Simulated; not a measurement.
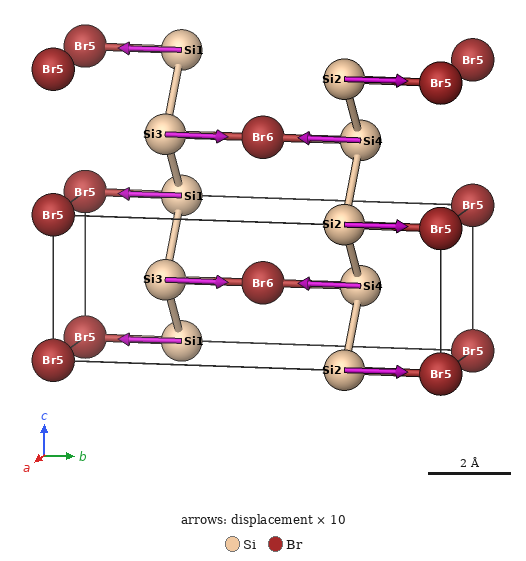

This is a relaxation of a crystal of Si2Br (built on the marcasite_58 type) (coarse preliminary run). The starting structure is drawn; purple arrows show the displacements (the part carried along by the change of the cell is left out), 10 times their true length.

A ball-and-stick model of the cell of the calculation, reduced to other axes, repeated 1 × 1 × 2 with one cell outlined, seen slightly off an axis. Lengths and directions refer to the drawn axes.

Case: marcasite type (Pnnm, No. 58).

Theory: DFT PBE, scalar-relativistic, plane waves, PAW. Set-up: plane-wave cutoff 420 eV; k-point mesh 6 × 6 × 2; occupations gaussian; smearing width 0.1 eV; no spin polarisation; cell and atoms relaxed; force threshold 0.04 eV/Å; at most 70 steps.

### Describe the change and its energy.

Over 3 accepted moves (4 points after the start) the energy falls by 0.418 eV per cell of the calculation. The largest force component goes from 0.15 to 0.0045 eV/Å. The pressure goes from 3.67 to −0.12 GPa. At 1 point the geometry stayed and the basis and grid were re-selected for the new cell (energy shift of 2.8 meV per cell of the calculation at most each time). The largest moves relative to the cell, 0.16 Å, are those of Si1, Si2, Si3 and Si4. Si1 goes along −b. Br stays in place. The volume changes by +6.9 %, with a 3.625 → 3.545 Å (−2.2 %), b 9.732 → 10.797 Å (+10.9 %), c 3.615 → 3.562 Å (−1.5 %). Near-neighbour distances that change, for instance: Si1–Br5 2.437 → 2.543 Å, Si1–Si3 2.560 → 2.532 Å. Bond angles that change, for instance: Si3–Si1–Si3 179.7° → 165.7°, Si3–Si1–Br5 91.0° → 98.2°, Si3–Si1–Br5 88.8° → 96.0°. The space group stays Pnnm (No. 58).

The PBE cell relaxation behind this (6 atoms in its input) needed 29 s on one thread of Intel Xeon Platinum 8488C (Sapphire Rapids), with a peak memory of 0.44 GiB. Launch command: `dft run input.yaml --threads 1 --pin off --max-ram 2560MiB --backend cpu --events-out ev --progress --plain --runs-dir out`. The host was shared, so the time is rough. The program was a development build.
